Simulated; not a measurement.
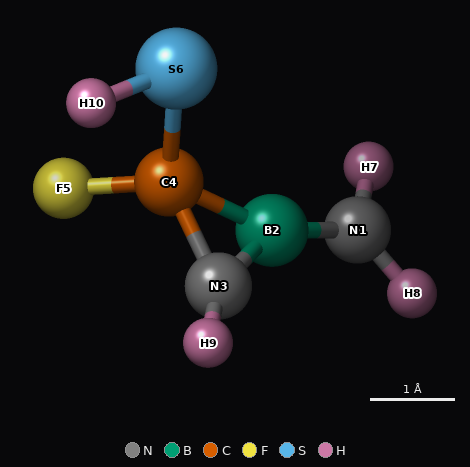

Fig. 1: The input geometry (ball-and-stick view, seen at a tilt; atoms are numbered from 1 in the order of the input). Bond lengths as drawn: B–C 1.55 Å, B–N 1.38 to 1.39 Å, C–F 1.38 Å, C–N 1.41 Å, C–S 1.80 Å, H–N 1.01 Å and H–S 1.35 Å.

# Nudged elastic band, with input and output: CH₄BFN₂S (part 1 of 2)

- system: CH₄BFN₂S, SMILES NB1NC1(F)S
- method: RKS PBE0/def2-SVP

The run did not end well. It belongs to a series of runs on one base structure; here: band between the two ends.

Input file:
```yaml
crystal:
  periodic: [false, false, false]
  atoms:
    - { symbol: "N", position_ang: [-0.101364, -2.065902, 0.03775] }
    - { symbol: B, position_ang: [-0.139119, -0.683816, 0.148417] }
    - { symbol: "N", position_ang: [-0.217504, 0.417382, 0.976915] }
    - { symbol: C, position_ang: [-0.136794, 0.772958, -0.389264] }
    - { symbol: F, position_ang: [-1.272325, 1.362336, -0.89483] }
    - { symbol: S, position_ang: [1.325646, 1.587577, -1.050139] }
    - { symbol: H, position_ang: [-0.052052, -2.533616, -0.855758] }
    - { symbol: H, position_ang: [-0.147579, -2.685589, 0.834852] }
    - { symbol: H, position_ang: [-0.169341, 0.941293, 1.841128] }
    - { symbol: H, position_ang: [0.993733, 2.836377, -0.64627] }
basis:
  gaussian: { orbitals: def2-SVP }
hamiltonian:
  xc: pbe0
neb:
  order_check: false
  images: 7
  f_tol: 0.05
  max_iterations: 60
  optimiser: fire
  climbing: immediate
  final_atoms:
    - { symbol: "N", position_ang: [-0.10171399, -2.06530318, 0.03751949] }
    - { symbol: B, position_ang: [-0.14161164, -0.68364618, 0.14949051] }
    - { symbol: "N", position_ang: [-0.22256689, 0.41768965, 0.97736911] }
    - { symbol: C, position_ang: [-0.13940635, 0.77228365, -0.38943957] }
    - { symbol: F, position_ang: [-1.27356813, 1.36257304, -0.89668797] }
    - { symbol: S, position_ang: [1.32492545, 1.58525763, -1.04827532] }
    - { symbol: H, position_ang: [-0.14299016, -2.68554888, 0.8342853] }
    - { symbol: H, position_ang: [-0.05252984, -2.53156525, -0.85669464] }
    - { symbol: H, position_ang: [-0.16197223, 0.94211829, 1.84028963] }
    - { symbol: H, position_ang: [0.99473479, 2.83514123, -0.64505554] }
  initial_path:
    images:
      - { positions_ang: [[-0.101364, -2.065902, 0.03775], [-0.139119, -0.683816, 0.148417], [-0.217504, 0.417382, 0.976915], [-0.136794, 0.772958, -0.389264], [-1.272325, 1.362336, -0.89483], [1.325646, 1.587577, -1.050139], [-0.052052, -2.533616, -0.855758], [-0.147579, -2.685589, 0.834852], [-0.169341, 0.941293, 1.841128], [0.993733, 2.836377, -0.64627]] }
      - { positions_ang: [[-0.0462472, -2.10304926, 0.05967971], [-0.04029056, -0.68072685, 0.16827988], [-0.11003105, 0.47500555, 1.00482895], [-0.08966328, 0.77408692, -0.37020591], [-1.28752038, 1.29421502, -0.82305187], [1.32417649, 1.59083472, -1.08882955], [-0.07185473, -2.48713988, -0.86537403], [-0.27594123, -2.62829797, 0.80055942], [-0.28870632, 0.87018081, 1.79602068], [0.96937926, 2.84389093, -0.67910628]] }
      - { positions_ang: [[0.0088696, -2.14019651, 0.08160943], [0.05853788, -0.6776377, 0.18814275], [-0.0025581, 0.5326291, 1.03274291], [-0.04253256, 0.77521584, -0.35114783], [-1.30271576, 1.22609405, -0.75127375], [1.32270699, 1.59409243, -1.1275201], [-0.09165745, -2.44066375, -0.87499007], [-0.40430347, -2.57100693, 0.76626685], [-0.40807163, 0.79906863, 1.75091335], [0.94502551, 2.85140485, -0.71194255]] }
      - { positions_ang: [[0.0639864, -2.17734377, 0.10353914], [0.15736632, -0.67454855, 0.20800563], [0.10491485, 0.59025264, 1.06065686], [0.00459815, 0.77634476, -0.33208974], [-1.31791114, 1.15797307, -0.67949562], [1.32123748, 1.59735015, -1.16621064], [-0.11146018, -2.39418763, -0.8846061], [-0.5326657, -2.5137159, 0.73197427], [-0.52743695, 0.72795644, 1.70580603], [0.92067177, 2.85891878, -0.74477883]] }
      - { positions_ang: [[0.11910319, -2.21449103, 0.12546886], [0.25619476, -0.6714594, 0.2278685], [0.2123878, 0.64787619, 1.08857082], [0.05172887, 0.77747368, -0.31303165], [-1.33310652, 1.08985209, -0.60771749], [1.31976797, 1.60060787, -1.20490119], [-0.13126291, -2.34771151, -0.89422214], [-0.66102793, -2.45642487, 0.6976817], [-0.64680226, 0.65684426, 1.6606987], [0.89631803, 2.8664327, -0.7776151]] }
      - { positions_ang: [[0.0638989, -2.17719407, 0.10348152], [0.15674316, -0.6745061, 0.20827401], [0.10364913, 0.59032956, 1.06077039], [0.00394506, 0.77617618, -0.33213363], [-1.31822192, 1.15803233, -0.67996011], [1.32105734, 1.59677031, -1.16574472], [-0.13419472, -2.43217085, -0.46209528], [-0.50890341, -2.47520996, 0.30908761], [-0.52559476, 0.72816277, 1.70559643], [0.92092222, 2.85860984, -0.74447521]] }
      - { positions_ang: [[0.0086946, -2.13989711, 0.08149417], [0.05729156, -0.67755279, 0.18867951], [-0.00508955, 0.53278292, 1.03296997], [-0.04383874, 0.77487867, -0.35123561], [-1.30333733, 1.22621257, -0.75220273], [1.32234671, 1.59293275, -1.12658826], [-0.13712654, -2.51663019, -0.02996842], [-0.35677889, -2.49399506, -0.07950647], [-0.40438725, 0.79948128, 1.75049416], [0.94552641, 2.85078697, -0.71133532]] }
      - { positions_ang: [[-0.04650969, -2.10260014, 0.05950683], [-0.04216004, -0.68059949, 0.16908501], [-0.11382822, 0.47523629, 1.00516954], [-0.09162255, 0.77358116, -0.37033759], [-1.28845273, 1.2943928, -0.82444535], [1.32363608, 1.58909519, -1.08743179], [-0.14005835, -2.60108953, 0.40215844], [-0.20465437, -2.51278016, -0.46810055], [-0.28317974, 0.87079978, 1.79539189], [0.9701306, 2.8429641, -0.67819543]] }
      - { positions_ang: [[-0.10171399, -2.06530318, 0.03751949], [-0.14161164, -0.68364618, 0.14949051], [-0.22256689, 0.41768965, 0.97736911], [-0.13940635, 0.77228365, -0.38943957], [-1.27356813, 1.36257304, -0.89668797], [1.32492545, 1.58525763, -1.04827532], [-0.14299016, -2.68554888, 0.8342853], [-0.05252984, -2.53156525, -0.85669464], [-0.16197223, 0.94211829, 1.84028963], [0.99473479, 2.83514123, -0.64505554]] }
```

Launched with:
```bash
dft run input.yaml --threads 2 --pin off --max-ram 3072MiB --backend cpu --events-out ev --progress --plain --runs-dir out
```

Output:
```
Engine: dft, x86_64-unknown-linux-gnu
Functional definition: PBE0
  parameter a = 0.25
  parameter kappa = 0.804
  parameter beta = 0.06672455060314922
  exchange = (1 - a)*pbe_x(kappa = kappa, mu = beta*pi^2/3) + a*exact_x
  correlation = pbe_c(beta = beta)
1184 factors; integrals over basis functions are off by at most 4.1e-4 eV
mean field evaluation 1: about -18283.2107 eV, gradient 6.0e1 eV
mean field evaluation 2: about -18279.7915 eV, gradient 7.1e1 eV
mean field evaluation 4: about -18290.3424 eV, gradient 2.8e0 eV
mean field evaluation 8: about -18290.4313 eV, gradient 1.5e-1 eV
mean field evaluation 16: about -18290.4314 eV, gradient 5.5e-5 eV
mean field -18290.43135476 eV, -672.1609545876 hartree, gradient 5.5e-5 eV, S^2 0.000000; 0 other end points of the search recorded, 0 dependent functions left out
the calculation of the forces begins
reference -18290.43137913 eV, -672.1609554832 hartree; 27, 27 occupied and 81, 81 virtual orbitals, 1184 factors
1184 factors; integrals over basis functions are off by at most 5.8e-4 eV
mean field evaluation 32: about -18290.4314 eV, gradient 5.4e-5 eV
mean field -18290.43141070 eV, -672.1609566437 hartree, gradient 5.5e-5 eV, S^2 0.000000; 0 other end points of the search recorded, 0 dependent functions left out
[... from here on the field's lines of each further geometry are left out, up to the last ...]
NEB iter   1: max|band force component| = 3.359e2 eV/Å  barrier→ = 90.9971 eV  barrier← = 90.9972 eV  CI = image 6  Δτ_max = 0.2000 Å  (246 SCF iters)
NEB iter   2: max|band force component| = 6.389e1 eV/Å  barrier→ = 15.9697 eV  barrier← = 15.9697 eV  CI = image 6  Δτ_max = 0.2000 Å  (203 SCF iters)
NEB iter   3: max|band force component| = 1.420e1 eV/Å  barrier→ = 6.5715 eV  barrier← = 6.5716 eV  CI = image 6  Δτ_max = 0.2000 Å  (230 SCF iters)
NEB iter   4: max|band force component| = 2.140e1 eV/Å  barrier→ = 5.1680 eV  barrier← = 5.1680 eV  CI = image 7  Δτ_max = 0.0810 Å  (220 SCF iters)
NEB iter   5: max|band force component| = 6.562e0 eV/Å  barrier→ = 3.2180 eV  barrier← = 3.2181 eV  CI = image 6  Δτ_max = 0.1024 Å  (215 SCF iters)
NEB iter   6: max|band force component| = 1.328e1 eV/Å  barrier→ = 3.0401 eV  barrier← = 3.0402 eV  CI = image 6  Δτ_max = 0.0121 Å  (215 SCF iters)
NEB iter   7: max|band force component| = 1.117e1 eV/Å  barrier→ = 2.9044 eV  barrier← = 2.9045 eV  CI = image 6  Δτ_max = 0.0223 Å  (183 SCF iters)
NEB iter   8: max|band force component| = 7.638e0 eV/Å  barrier→ = 2.6909 eV  barrier← = 2.6910 eV  CI = image 6  Δτ_max = 0.0291 Å  (185 SCF iters)
NEB iter   9: max|band force component| = 3.678e0 eV/Å  barrier→ = 2.4811 eV  barrier← = 2.4811 eV  CI = image 6  Δτ_max = 0.0314 Å  (194 SCF iters)
NEB iter  10: max|band force component| = 3.707e0 eV/Å  barrier→ = 2.3301 eV  barrier← = 2.3301 eV  CI = image 6  Δτ_max = 0.0035 Å  (199 SCF iters)
NEB iter  11: max|band force component| = 3.661e0 eV/Å  barrier→ = 2.3006 eV  barrier← = 2.3007 eV  CI = image 6  Δτ_max = 0.0070 Å  (161 SCF iters)
NEB iter  12: max|band force component| = 3.570e0 eV/Å  barrier→ = 2.2439 eV  barrier← = 2.2439 eV  CI = image 6  Δτ_max = 0.0104 Å  (176 SCF iters)
NEB iter  13: max|band force component| = 3.438e0 eV/Å  barrier→ = 2.1634 eV  barrier← = 2.1634 eV  CI = image 6  Δτ_max = 0.0138 Å  (187 SCF iters)
NEB iter  14: max|band force component| = 3.324e0 eV/Å  barrier→ = 2.0631 eV  barrier← = 2.0632 eV  CI = image 6  Δτ_max = 0.0172 Å  (194 SCF iters)
NEB iter  15: max|band force component| = 3.223e0 eV/Å  barrier→ = 1.9469 eV  barrier← = 1.9469 eV  CI = image 6  Δτ_max = 0.0204 Å  (202 SCF iters)
NEB iter  16: max|band force component| = 3.095e0 eV/Å  barrier→ = 1.8185 eV  barrier← = 1.8186 eV  CI = image 6  Δτ_max = 0.0260 Å  (201 SCF iters)
NEB iter  17: max|band force component| = 2.917e0 eV/Å  barrier→ = 1.6677 eV  barrier← = 1.6678 eV  CI = image 6  Δτ_max = 0.0326 Å  (198 SCF iters)
NEB iter  18: max|band force component| = 2.670e0 eV/Å  barrier→ = 1.4996 eV  barrier← = 1.4996 eV  CI = image 6  Δτ_max = 0.0401 Å  (204 SCF iters)
NEB iter  19: max|band force component| = 2.330e0 eV/Å  barrier→ = 1.3258 eV  barrier← = 1.3259 eV  CI = image 6  Δτ_max = 0.0483 Å  (205 SCF iters)
NEB iter  20: max|band force component| = 1.877e0 eV/Å  barrier→ = 1.1651 eV  barrier← = 1.1651 eV  CI = image 6  Δτ_max = 0.0564 Å  (204 SCF iters)
NEB iter  21: max|band force component| = 1.388e0 eV/Å  barrier→ = 1.0395 eV  barrier← = 1.0395 eV  CI = image 6  Δτ_max = 0.0633 Å  (204 SCF iters)
NEB iter  22: max|band force component| = 1.456e0 eV/Å  barrier→ = 0.9692 eV  barrier← = 0.9693 eV  CI = image 6  Δτ_max = 0.0679 Å  (211 SCF iters)
NEB iter  23: max|band force component| = 1.420e0 eV/Å  barrier→ = 0.9604 eV  barrier← = 0.9604 eV  CI = image 6  Δτ_max = 0.0059 Å  (210 SCF iters)
NEB iter  24: max|band force component| = 1.379e0 eV/Å  barrier→ = 0.9446 eV  barrier← = 0.9447 eV  CI = image 6  Δτ_max = 0.0116 Å  (164 SCF iters)
NEB iter  25: max|band force component| = 1.295e0 eV/Å  barrier→ = 0.9180 eV  barrier← = 0.9180 eV  CI = image 6  Δτ_max = 0.0170 Å  (180 SCF iters)
NEB iter  26: max|band force component| = 1.166e0 eV/Å  barrier→ = 0.8880 eV  barrier← = 0.8881 eV  CI = image 6  Δτ_max = 0.0218 Å  (187 SCF iters)
NEB iter  27: max|band force component| = 9.921e-1 eV/Å  barrier→ = 0.8616 eV  barrier← = 0.8616 eV  CI = image 6  Δτ_max = 0.0255 Å  (193 SCF iters)
NEB iter  28: max|band force component| = 7.842e-1 eV/Å  barrier→ = 0.8421 eV  barrier← = 0.8421 eV  CI = image 6  Δτ_max = 0.0281 Å  (201 SCF iters)
NEB iter  29: max|band force component| = 6.570e-1 eV/Å  barrier→ = 0.8287 eV  barrier← = 0.8287 eV  CI = image 6  Δτ_max = 0.0324 Å  (199 SCF iters)
NEB iter  30: max|band force component| = 5.950e-1 eV/Å  barrier→ = 0.8161 eV  barrier← = 0.8161 eV  CI = image 6  Δτ_max = 0.0358 Å  (204 SCF iters)
NEB iter  31: max|band force component| = 6.156e-1 eV/Å  barrier→ = 0.7992 eV  barrier← = 0.7993 eV  CI = image 6  Δτ_max = 0.0387 Å  (201 SCF iters)
NEB iter  32: max|band force component| = 6.300e-1 eV/Å  barrier→ = 0.7741 eV  barrier← = 0.7742 eV  CI = image 6  Δτ_max = 0.0413 Å  (211 SCF iters)
NEB iter  33: max|band force component| = 6.224e-1 eV/Å  barrier→ = 0.7427 eV  barrier← = 0.7428 eV  CI = image 6  Δτ_max = 0.0445 Å  (212 SCF iters)
NEB iter  34: max|band force component| = 6.099e-1 eV/Å  barrier→ = 0.7177 eV  barrier← = 0.7177 eV  CI = image 6  Δτ_max = 0.0520 Å  (211 SCF iters)
NEB iter  35: max|band force component| = 5.222e-1 eV/Å  barrier→ = 0.7059 eV  barrier← = 0.7059 eV  CI = image 6  Δτ_max = 0.0060 Å  (209 SCF iters)
NEB iter  36: max|band force component| = 4.808e-1 eV/Å  barrier→ = 0.6979 eV  barrier← = 0.6980 eV  CI = image 6  Δτ_max = 0.0118 Å  (173 SCF iters)
NEB iter  37: max|band force component| = 4.276e-1 eV/Å  barrier→ = 0.6907 eV  barrier← = 0.6908 eV  CI = image 6  Δτ_max = 0.0170 Å  (187 SCF iters)
NEB iter  38: max|band force component| = 3.701e-1 eV/Å  barrier→ = 0.6876 eV  barrier← = 0.6877 eV  CI = image 6  Δτ_max = 0.0043 Å  (208 SCF iters)
NEB iter  39: max|band force component| = 3.592e-1 eV/Å  barrier→ = 0.6852 eV  barrier← = 0.6853 eV  CI = image 6  Δτ_max = 0.0086 Å  (164 SCF iters)
NEB iter  40: max|band force component| = 3.501e-1 eV/Å  barrier→ = 0.6825 eV  barrier← = 0.6826 eV  CI = image 6  Δτ_max = 0.0126 Å  (169 SCF iters)
NEB iter  41: max|band force component| = 3.427e-1 eV/Å  barrier→ = 0.6796 eV  barrier← = 0.6797 eV  CI = image 6  Δτ_max = 0.0162 Å  (175 SCF iters)
NEB iter  42: max|band force component| = 3.188e-1 eV/Å  barrier→ = 0.6758 eV  barrier← = 0.6759 eV  CI = image 6  Δτ_max = 0.0194 Å  (182 SCF iters)
NEB iter  43: max|band force component| = 2.787e-1 eV/Å  barrier→ = 0.6710 eV  barrier← = 0.6711 eV  CI = image 6  Δτ_max = 0.0220 Å  (208 SCF iters)
NEB iter  44: max|band force component| = 2.429e-1 eV/Å  barrier→ = 0.6655 eV  barrier← = 0.6656 eV  CI = image 6  Δτ_max = 0.0270 Å  (215 SCF iters)
NEB iter  45: max|band force component| = 2.126e-1 eV/Å  barrier→ = 0.6595 eV  barrier← = 0.6595 eV  CI = image 6  Δτ_max = 0.0321 Å  (212 SCF iters)
NEB iter  46: max|band force component| = 4.770e-1 eV/Å  barrier→ = 0.6533 eV  barrier← = 0.6533 eV  CI = image 6  Δτ_max = 0.0365 Å  (211 SCF iters)
NEB iter  47: max|band force component| = 8.168e-1 eV/Å  barrier→ = 0.6464 eV  barrier← = 0.6465 eV  CI = image 6  Δτ_max = 0.0171 Å  (210 SCF iters)
NEB iter  48: max|band force component| = 1.499e0 eV/Å  barrier→ = 0.6462 eV  barrier← = 0.6462 eV  CI = image 6  Δτ_max = 0.0084 Å  (179 SCF iters)
NEB iter  49: max|band force component| = 4.108e-1 eV/Å  barrier→ = 0.6453 eV  barrier← = 0.6454 eV  CI = image 6  Δτ_max = 0.0106 Å  (174 SCF iters)
NEB iter  50: max|band force component| = 9.859e-1 eV/Å  barrier→ = 0.6452 eV  barrier← = 0.6453 eV  CI = image 6  Δτ_max = 0.0014 Å  (174 SCF iters)
NEB iter  51: max|band force component| = 8.027e-1 eV/Å  barrier→ = 0.6451 eV  barrier← = 0.6451 eV  CI = image 6  Δτ_max = 0.0025 Å  (144 SCF iters)
NEB iter  52: max|band force component| = 4.728e-1 eV/Å  barrier→ = 0.6449 eV  barrier← = 0.6449 eV  CI = image 6  Δτ_max = 0.0031 Å  (148 SCF iters)
NEB iter  53: max|band force component| = 1.806e-1 eV/Å  barrier→ = 0.6447 eV  barrier← = 0.6447 eV  CI = image 6  Δτ_max = 0.0029 Å  (150 SCF iters)
NEB iter  54: max|band force component| = 3.214e-1 eV/Å  barrier→ = 0.6445 eV  barrier← = 0.6446 eV  CI = image 6  Δτ_max = 0.0001 Å  (152 SCF iters)
NEB iter  55: max|band force component| = 3.064e-1 eV/Å  barrier→ = 0.6445 eV  barrier← = 0.6446 eV  CI = image 6  Δτ_max = 0.0002 Å  (128 SCF iters)
NEB iter  56: max|band force component| = 2.773e-1 eV/Å  barrier→ = 0.6445 eV  barrier← = 0.6446 eV  CI = image 6  Δτ_max = 0.0003 Å  (130 SCF iters)
NEB iter  57: max|band force component| = 2.354e-1 eV/Å  barrier→ = 0.6445 eV  barrier← = 0.6445 eV  CI = image 6  Δτ_max = 0.0004 Å  (134 SCF iters)
NEB iter  58: max|band force component| = 1.830e-1 eV/Å  barrier→ = 0.6444 eV  barrier← = 0.6445 eV  CI = image 6  Δτ_max = 0.0005 Å  (138 SCF iters)
NEB iter  59: max|band force component| = 1.778e-1 eV/Å  barrier→ = 0.6444 eV  barrier← = 0.6444 eV  CI = image 6  Δτ_max = 0.0005 Å  (140 SCF iters)
the calculation of the forces begins
reference -18289.78704620 eV, -672.1372766850 hartree; 27, 27 occupied and 81, 81 virtual orbitals, 1184 factors
these checks for a lower state are left out or cut short: starts, cluster_reference, orbital_swaps, neighbouring_geometries, increment
1184 factors; integrals over basis functions are off by at most 5.0e-4 eV
mean field -18290.09076386 eV, -672.1484381029 hartree, gradient 1.3e-5 eV, S^2 0.000000; 0 other end points of the search recorded, 0 dependent functions left out
the calculation of the forces begins
reference -18290.09078825 eV, -672.1484389992 hartree; 27, 27 occupied and 81, 81 virtual orbitals, 1184 factors
NEB iter  60: max|band force component| = 1.775e-1 eV/Å  barrier→ = 0.6443 eV  barrier← = 0.6444 eV  CI = image 6  Δτ_max = 0.0006 Å  (141 SCF iters)
```

Run time: the PBE0/def2-SVP path search behind this (10 atoms in its input) lasted 12 min of wall time on 2 threads of Intel Xeon 6975P-C (Granite Rapids), with a peak memory of 0.27 GiB. The host was shared, and the program was a development build.
